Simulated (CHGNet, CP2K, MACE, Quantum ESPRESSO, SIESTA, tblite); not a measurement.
# Binding in WS2 on Al2O3(0001) (81 atoms), from plane waves to learned potentials

How much energy holds the two parts of WS2 on Al2O3(0001) (81 atoms) together at one geometry, and how far do cheaper bases, tight binding and learned potentials lie from plane waves?

Results are calculated, not measured.

## Step 1: The structure

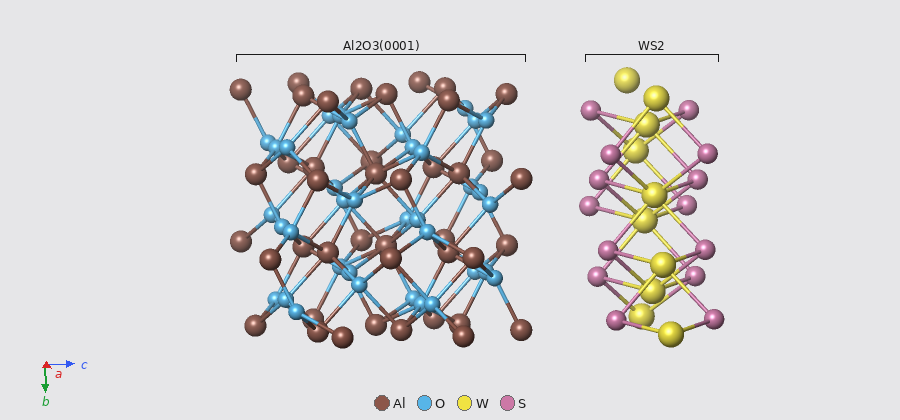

The cell (aluminium brown, oxygen blue, tungsten yellow, sulfur pink). Bonds to atoms that aren't drawn are left out. Some periodic images of atoms are drawn too.

The cell holds 81 atoms (24 Al, 36 O, 7 W and 14 S), with edges of 8.41, 8.41 and 29.34 Å. Recipe: 1 layer(s) of WS2 at its own lattice constant on a slab of Al2O3(0001) strained in the plane by up to 1.0 % to a common cell of 61 Å^2; gaps of 2.95 Å as starting values, 15 Å of vacuum, lowest layers held; not relaxed, displaced by a Gaussian of 0.01 Å. Lattice constants are starting values near those of PBE. Regions: Al2O3(0001), 60 atoms; WS2, 21 atoms.

## Step 2: The reference input

Quantum ESPRESSO 7.5: Kohn-Sham DFT, PBE+D3(BJ), SSSP efficiency 1.3.0 pseudopotentials, plane waves. Its input, pw.in, for the unchanged cell:

```
&control
  calculation = 'scf'
  pseudo_dir = './pseudo'
  outdir = './tmp'
  disk_io = 'none'
  tprnfor = .true.
/
&system
  ibrav = 0
  nat = 81
  ntyp = 4
  ecutwfc = 60
  ecutrho = 480
  nosym = .true.
  occupations = 'smearing'
  smearing = 'fd'
  degauss = 0.003675
  vdw_corr = 'dft-d3'
  dftd3_version = 4
  dftd3_threebody = .false.
/
&electrons
  conv_thr = 4.0e-07
  electron_maxstep = 100
  mixing_beta = 0.4
  mixing_mode = 'local-TF'
  diagonalization = 'david'
/
ATOMIC_SPECIES
Al 26.982 Al.upf
O 15.999 O.upf
W 183.840 W.upf
S 32.060 S.upf
CELL_PARAMETERS angstrom
8.41349 0.00000 0.00000
4.20674 7.28630 0.00000
0.00000 0.00000 29.34161
ATOMIC_POSITIONS crystal
Al 0.33568 0.99916 0.25543
O 0.56273 0.87199 0.28365
O 0.56720 0.56356 0.28454
O 0.20283 0.89994 0.28373
[... 75 atom lines left out ...]
S 0.80988 0.95008 0.74467
S 0.80915 0.95195 0.63737
K_POINTS gamma
```

```console
$ OMP_NUM_THREADS=1 mpirun -np 4 pw.x -in pw.in > output.txt
```

It took 12 min on 4 MPI ranks of Arm Neoverse V2, shared host; peak memory 8.4 GiB.

It converged with an r.m.s. force component of 1.2 eV/Å.

## Step 3: Programs and settings

Every level solves the same cells as single points, and levels with atom-centred bases add cells with ghost atoms. CPU time is summed over a level's finished runs, on a host shared with the other runs, so it is rough; the force column is the median over cells of the r.m.s. difference of force components from the reference.

| level | basis or training data | k-points | runs finished | CPU time | peak memory (GiB) | force difference (meV/Å) |
| --- | --- | --- | --- | --- | --- | --- |
| QE, PBE+D3(BJ) | plane waves, SSSP efficiency, 60/480 Ry | Γ | 7 of 7 | 4.6 h | 8.4 | reference |
| CP2K double zeta, PBE+D3(BJ) | DZVP-UZH, GTH-PBE potentials, 600 Ry | Γ | 9 of 9 | - | - | 46 |
| tblite GFN1-xTB | tight binding with its own dispersion term | Γ | 7 of 7 | - | - | 581 |
| CHGNet r2SCAN | trained on r2SCAN plane-wave data | - | 7 of 7 | - | - | 414 |
| MACE MP-0b3 medium | trained on PBE(+U) plane-wave data | - | 7 of 7 | - | - | 169 |

The reference's own r.m.s. force component runs from 215 to 1476 meV/Å over these cells.

## Step 4: Interaction energy

Whole cell less its two parts, each frozen at its place in the whole and solved in the same cell at the same level, so that each level's energy zero cancels. The face is 61.30 Å²; the nearest atoms of the two parts stand 3.13 Å apart. Counterpoise: each part solved again with the other's basis functions left in place, without its atoms.

```
                       level  interaction (eV)  per area (meV/Å²)  with counterpoise (meV/Å²)  pairwise dispersion term (meV/Å²)  the rest (meV/Å²)  net force on the upper part, outwards (eV/Å)
              QE, PBE+D3(BJ)            -2.290              -37.4                           -                              -23.6              -13.8                                         -2.05
CP2K double zeta, PBE+D3(BJ)            -2.337              -38.1                       -36.2                              -23.3              -14.8                                         -2.02
             tblite GFN1-xTB            -6.522             -106.4                           -                                  -                  -                                         -4.58
               CHGNet r2SCAN            -0.695              -11.3                           -                                  -                  -                                         -0.38
          MACE MP-0b3 medium            -0.073               -1.2                           -                                  -                  -                                         -1.32
```

The rest is the uncorrected interaction less the dispersion term. Worked for the reference: -53171.4375 eV for the whole, less -33397.6286 and -19771.5188 eV for the parts, leaves -2.2901 eV; over 61.30 Å² that is -37.4 meV/Å², or -0.60 J/m².

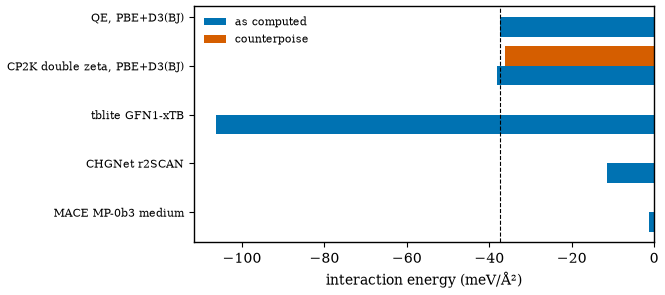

Interaction energy per area by level; the dashed line is the plane-wave reference.

## Step 5: Moving the upper part

The upper part is moved rigidly along the normal; energies are in meV/Å², less that of the unmoved cell at the same level, with no counterpoise.

```
                       level  -0.3 Å  +0.4 Å  +1.2 Å   +3 Å
              QE, PBE+D3(BJ)  -10.74   11.46   24.14  32.70
CP2K double zeta, PBE+D3(BJ)  -10.53   11.34   24.18  33.54
             tblite GFN1-xTB  -24.78   25.57   56.76  78.76
               CHGNet r2SCAN   -1.14    2.95    9.14  11.34
          MACE MP-0b3 medium   -9.21    4.28    3.60   1.19
```

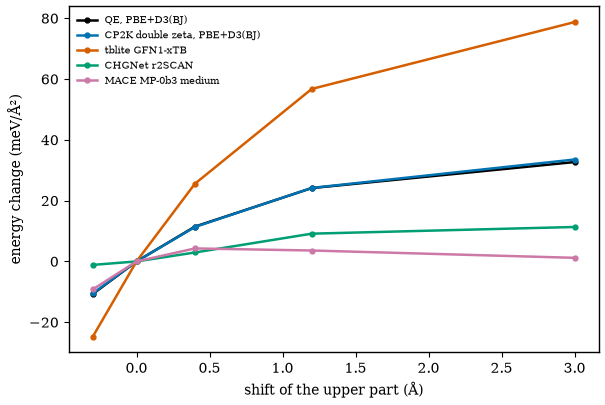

Energy against the shift of the upper part.

## Step 6: Findings

With plane waves (PBE+D3(BJ)) the parts bind by 37.4 meV/Å² at this geometry: the dispersion term gives -23.6 and the rest -13.8 meV/Å². The reference's net force on the upper part is 2.0 eV/Å towards the lower one, so its minimum lies at another spacing. CP2K double zeta, PBE+D3(BJ) gives -38.1 meV/Å²; counterpoise takes 2.0 off the binding and leaves -36.2, farther from the reference, which lies between the two.

CP2K double zeta, PBE+D3(BJ) shares the reference's dispersion term within 1 meV/Å², so agreement with it tests only the rest. The learned potentials give -11.3 (CHGNet r2SCAN) and -1.2 (MACE MP-0b3 medium) meV/Å². They carry no dispersion term, so the fair yardstick is the reference without it, -13.8 meV/Å² (a potential trained on r2SCAN data answers to another functional). MACE MP-0b3 medium lies over 10 meV/Å² from it. tblite GFN1-xTB gives -106.4 meV/Å², 2.8 times the reference. Among the positions run, the reference is lowest at -0.3 Å, an end of the range, and so are the 4 other levels that ran the same positions.

Caveats: The parts are frozen, so their deformation isn't counted. Without counterpoise, atom-centred bases tend to overbind, since each part borrows the other's functions; counterpoise can overcorrect a small basis. The parts also feel their periodic images across the vacuum, and no dipole correction is made. No level relaxed the geometry, so these aren't equilibrium binding energies. The reference samples only Γ, in a cell whose shortest periodic width is 7 Å. Spin–orbit coupling is left out, which matters for the levels of the heavy elements. The reference isn't exact: its cutoffs and mesh weren't converged further here. Training data of the kind PBE(+U) carry a Hubbard term for W in oxides and fluorides, which the DFT levels here lack. The learned potentials mimic data converged in k, so the sampling error of the reference's coarse mesh counts against them here, while programs on the same mesh share it. The reference has no spin polarisation, so local moments can't form. Where levels are smeared, the DFT runs use Fermi–Dirac occupations at 580 K (0.05 eV), and energies are free energies.

[Logs are printed without paths, hosts, clocks, repeated set-up lines and the standing remarks that a program may print on its own settings, such as how far it seeks lower states.]

[Hosts, paths, dates, database ids (printed as entryN), source tags and the programs' standing remarks are cut or masked in the printed files.]
